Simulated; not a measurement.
Run report: Ga7P8H26 (charge +1), molecular dynamics (part 2 of 2)

The same run, continued: Ga7P8H26 (Ga7P8 zinc blende off rod), charge +1; UKS BLYP-d3bjatm/6-31G*. The geometry comes from this level: r2SCAN-D4/def2-SVP.

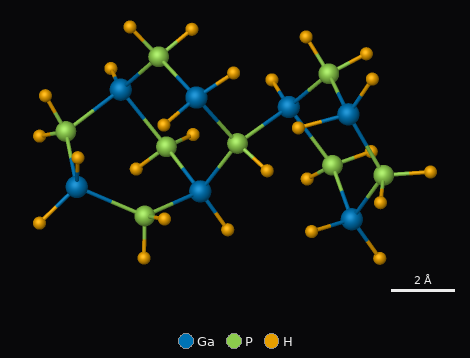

*The geometry at step 25 of the log (ball-and-stick view, seen at a tilt).*

**Trajectory as extended XYZ (Å, eV, eV/Å), 2 of the 26 frames kept, from step=0 to step=25**
```
41
Properties=species:S:1:pos:R:3:forces:R:3 step=0 time_fs=0.0 energy=-441337.87569 temperature=682.9
Ga   -2.0598    1.8517   -4.3215   -0.0328   0.1225  -0.0281
Ga    1.2315   -0.9649   -3.9264    0.0743  -0.0471  -0.0335
Ga   -1.6543   -0.9214   -0.9038   -0.0253  -0.0112   0.1067
Ga    1.3558   -1.2521    1.5296    0.0396  -0.0543  -0.0868
Ga    1.1711    1.9917   -0.8231   -0.0380   0.1135   0.0491
Ga   -1.9025   -1.0627    4.0923   -0.1401   0.0054  -0.0071
Ga    1.1810    1.9296    4.1824   -0.0037   0.1372   0.0019
P    -2.7594    0.6906   -2.2855   -0.0825   0.0336  -0.0066
P    -0.2705   -2.1288   -2.4641   -0.0172  -0.1667   0.0178
P    -0.1901   -2.3697    2.9548   -0.0254  -0.1687   0.0129
P    -0.3152    0.3598   -5.1639   -0.0231   0.0244  -0.1118
P     2.3066    0.5507   -2.4428    0.1192   0.0472   0.0318
P    -0.0256    0.2482    0.3232   -0.0643   0.1018   0.1047
P     2.4734    0.2163    3.0293    0.1792   0.0260   0.0142
P    -0.4371    0.4754    5.2337   -0.0256   0.0305   0.1154
H    -3.2468    1.7049   -5.3160   -0.1637  -0.0265  -0.1373
H    -1.3107    3.1333   -3.8657    0.1050   0.1481   0.0726
H     2.1494   -1.8937   -4.7659    0.1418  -0.1469  -0.1309
H    -2.6168   -1.8795   -0.1440   -0.1394  -0.1405   0.1051
H     2.2429   -2.1536    0.6148    0.1199  -0.1213  -0.1427
H     0.1687    2.8288   -1.6731   -0.1276   0.0912  -0.1195
H     2.2976    2.5310    0.1102    0.1481   0.0605   0.1277
H    -2.6195   -1.9911    5.1123   -0.1011  -0.1432   0.1497
H    -2.5766   -0.2578    2.9336   -0.0616   0.0985  -0.1554
H     0.4226    2.6606    3.0296   -0.0944   0.0713  -0.1564
H     2.0952    2.5759    5.2602    0.1421   0.0916   0.1576
H    -4.0444    0.1360   -2.5258   -0.0717  -0.0190  -0.0042
H    -3.1401    1.7003   -1.3631   -0.0238   0.0431   0.0462
H    -1.0678   -2.9965   -3.2564   -0.0313  -0.0456  -0.0381
H     0.4701   -3.1021   -1.7437    0.0263  -0.0385   0.0268
H    -0.8113   -3.3751    2.1672   -0.0177  -0.0444  -0.0350
H     0.5402   -3.2095    3.8382    0.0335  -0.0473   0.0388
H    -0.8687   -0.5530   -6.1005   -0.0227  -0.0453  -0.0538
H     0.4850    1.1131   -6.0629    0.0441   0.0324  -0.0527
H     3.1380    1.3410   -3.2799    0.0497   0.0327  -0.0489
H     3.3188   -0.2238   -1.8163    0.0489  -0.0374   0.0256
H    -0.7887    0.8976    1.3327   -0.0114   0.0038   0.0293
H     3.5162    0.8289    2.2860    0.0404   0.0142  -0.0286
H     3.2624   -0.5690    3.9126    0.0430  -0.0340   0.0357
H    -1.2932    1.3337    5.9736   -0.0402   0.0404   0.0434
H     0.1726   -0.1947    6.3278    0.0291  -0.0319   0.0643
41
Properties=species:S:1:pos:R:3:forces:R:3 step=25 time_fs=12.5 energy=-441336.12949 temperature=396.4
Ga   -2.1462    1.8585   -4.2927   -1.1594  -0.4216  -1.3638
Ga    1.2451   -0.9612   -3.9364   -0.1129  -0.6071   0.2668
Ga   -1.6534   -0.9472   -0.9047   -0.4906  -1.0660   1.0385
Ga    1.3884   -1.1881    1.5267    0.1253  -1.0990   0.1553
Ga    1.1649    1.9087   -0.8105   -0.2552   0.4072   0.3227
Ga   -1.9174   -1.0295    4.1057   -1.5756  -0.7601   0.0127
Ga    1.2472    1.9248    4.1841    0.3563   1.1187  -1.0113
P    -2.7329    0.6649   -2.2323    0.3481  -1.3160  -1.6046
P    -0.3216   -2.1293   -2.4624    0.9191  -0.7602   0.3826
P    -0.2255   -2.3667    2.9392    0.1806  -0.5592  -0.4385
P    -0.3616    0.3209   -5.2370    0.5776  -0.3615   0.1977
P     2.3622    0.6523   -2.4976    0.0359  -0.8781   0.5379
P    -0.0405    0.1973    0.3433   -0.5720  -0.2128   0.3391
P     2.5345    0.2390    2.9920    0.0568  -0.1041   0.5984
P    -0.4682    0.4979    5.2821    0.5512  -0.1443   1.1784
H    -3.4388    1.7299   -5.3649    0.8722   0.0165   0.8087
H    -1.2788    3.1230   -4.1048    0.1922   0.2128   0.3230
H     1.9358   -2.2254   -4.6347    0.1201   0.5127  -0.0093
H    -2.7128   -1.8817   -0.0528    0.4846   0.4811  -0.4902
H     2.2272   -2.1753    0.6389    0.1277  -0.0682  -0.0603
H     0.1209    2.7448   -1.5533   -0.3626   0.4279  -0.3669
H     2.0730    2.3017    0.3711    0.5699   0.3027   0.0604
H    -2.9873   -2.1582    4.9320    1.1234   1.1317  -0.5948
H    -2.5249    0.1210    3.1177    0.1973  -0.4949   0.1153
H     0.5815    2.6456    2.7873    0.0901  -0.4946   1.1490
H     2.4209    2.7517    4.9862   -0.7636  -0.4645  -0.0359
H    -4.0435    0.1457   -2.1800   -0.3236   0.2157  -0.1898
H    -2.7979    1.6612   -1.3533   -0.3650   1.7812   1.6315
H    -1.1215   -2.6801   -3.4635   -0.5099  -0.3041  -0.3674
H     0.2341   -3.3920   -1.9370   -0.3266   0.9102  -0.2738
H    -0.7119   -3.3557    1.9612    0.1300   0.4766   0.8844
H     0.4084   -3.2028    3.9448   -0.2113   0.1703  -0.5625
H    -0.5706   -0.6333   -6.2815   -0.2215   0.1502   0.0718
H     0.6507    1.0640   -5.8924   -0.0961   0.3151  -0.2185
H     3.1562    1.3669   -3.3978    0.3168   0.5131  -0.1762
H     3.3945    0.0654   -1.6758   -0.2128  -0.1017  -0.5360
H    -0.8029    0.5710    1.5083    0.1228   0.4289  -0.4634
H     3.5856    0.6957    2.1967    0.3646   0.5156  -0.2938
H     3.3485   -0.3822    3.9783   -0.0565  -0.4356  -0.1034
H    -1.4005    1.5444    5.5345   -0.0340  -0.1315   0.3012
H    -0.1524    0.0097    6.6725   -0.2131   0.6969  -1.2150
```

The run was set up as follows.

**Input file**
```yaml
crystal:
  periodic: [false, false, false]
  atoms:
    - {symbol: Ga, position_ang: [-2.059801, 1.851672, -4.321485]}
    - {symbol: Ga, position_ang: [1.231497, -0.964928, -3.926436]}
    - {symbol: Ga, position_ang: [-1.654252, -0.921446, -0.903845]}
    - {symbol: Ga, position_ang: [1.355806, -1.252055, 1.529638]}
    - {symbol: Ga, position_ang: [1.171082, 1.991710, -0.823108]}
    - {symbol: Ga, position_ang: [-1.902486, -1.062747, 4.092304]}
    - {symbol: Ga, position_ang: [1.180967, 1.929597, 4.182412]}
    - {symbol: P, position_ang: [-2.759383, 0.690568, -2.285473]}
    - {symbol: P, position_ang: [-0.270479, -2.128760, -2.464078]}
    - {symbol: P, position_ang: [-0.190133, -2.369732, 2.954804]}
    - {symbol: P, position_ang: [-0.315185, 0.359833, -5.163874]}
    - {symbol: P, position_ang: [2.306592, 0.550673, -2.442818]}
    - {symbol: P, position_ang: [-0.025630, 0.248176, 0.323205]}
    - {symbol: P, position_ang: [2.473410, 0.216306, 3.029348]}
    - {symbol: P, position_ang: [-0.437051, 0.475419, 5.233696]}
    - {symbol: H, position_ang: [-3.246803, 1.704945, -5.315985]}
    - {symbol: H, position_ang: [-1.310699, 3.133281, -3.865666]}
    - {symbol: H, position_ang: [2.149383, -1.893651, -4.765924]}
    - {symbol: H, position_ang: [-2.616766, -1.879484, -0.143957]}
    - {symbol: H, position_ang: [2.242881, -2.153595, 0.614833]}
    - {symbol: H, position_ang: [0.168706, 2.828776, -1.673092]}
    - {symbol: H, position_ang: [2.297578, 2.530977, 0.110218]}
    - {symbol: H, position_ang: [-2.619494, -1.991109, 5.112277]}
    - {symbol: H, position_ang: [-2.576555, -0.257831, 2.933554]}
    - {symbol: H, position_ang: [0.422577, 2.660598, 3.029623]}
    - {symbol: H, position_ang: [2.095212, 2.575928, 5.260166]}
    - {symbol: H, position_ang: [-4.044371, 0.136008, -2.525798]}
    - {symbol: H, position_ang: [-3.140103, 1.700316, -1.363063]}
    - {symbol: H, position_ang: [-1.067763, -2.996483, -3.256391]}
    - {symbol: H, position_ang: [0.470103, -3.102139, -1.743669]}
    - {symbol: H, position_ang: [-0.811278, -3.375070, 2.167231]}
    - {symbol: H, position_ang: [0.540162, -3.209524, 3.838219]}
    - {symbol: H, position_ang: [-0.868716, -0.553011, -6.100514]}
    - {symbol: H, position_ang: [0.485033, 1.113064, -6.062946]}
    - {symbol: H, position_ang: [3.137975, 1.340992, -3.279871]}
    - {symbol: H, position_ang: [3.318797, -0.223789, -1.816316]}
    - {symbol: H, position_ang: [-0.788735, 0.897554, 1.332719]}
    - {symbol: H, position_ang: [3.516152, 0.828937, 2.286047]}
    - {symbol: H, position_ang: [3.262371, -0.568960, 3.912610]}
    - {symbol: H, position_ang: [-1.293238, 1.333673, 5.973637]}
    - {symbol: H, position_ang: [0.172633, -0.194698, 6.327800]}
basis:
  gaussian: {orbitals: "6-31G*", fitting: {mean_field: def2-universal-jkfit}}
total_charge: 1
magnetization: {spin_polarized: true, initial_magnetization: 0}
hamiltonian: {xc: {name: BLYP}, dispersion: d3bjatm}
md: {timestep: 0.5 fs, n_steps: 25, ensemble: nvt_langevin, temperature: 700, initial_velocities: maxwell_boltzmann, friction: 0.01, seed: 906}
scf: {omitted_lower_state_checks: [starts]}
```

Run as:
```bash
dft run in.yaml --threads 2 --pin off --events-out ev --progress --plain --max-ram 32768MiB --backend cuda --devices 0, --max-vram 18GiB
```

**Key numbers**

```json
{"quantity": "outcome", "value": "finished"}
{"quantity": "mean temperature over the second half", "value": "464 K"}
{"quantity": "trajectory", "value": "25 steps, 12.5 fs"}
{"quantity": "ensemble", "value": "nvt_langevin"}
{"quantity": "temperature in the input", "value": "700 K"}
{"quantity": "time step", "value": "0.5 fs"}
{"quantity": "potential energy (last step)", "value": "−441336.1304 eV"}
{"quantity": "mean-field energy (last step)", "value": "−441331.4754 eV"}
{"quantity": "dispersion energy (last step)", "value": "−4.6550 eV"}
{"quantity": "SCF solution under orbital rotations (last step)", "value": "stable"}
{"quantity": "largest force (length of the vector) (last step)", "value": "2.443 eV/Å"}
{"quantity": "hardware", "value": "2 CPU threads and a GPU, shared host"}
{"quantity": "wall time", "value": "2.8 min (CPU time 4.1 min)"}
{"quantity": "peak memory", "value": "1.1 GiB"}
```

So short a trajectory is not equilibrated. The logged temperature at the start can lie below the typed one, since it is counted over all degrees of freedom. The mean temperature stays far from the 700 K of the thermostat over the second half: the run isn't equilibrated.

Hardware used: one NVIDIA H100 GPU, with 2 threads of AMD EPYC 7R13. The machine and GPU were shared with other jobs. The program was a development build.
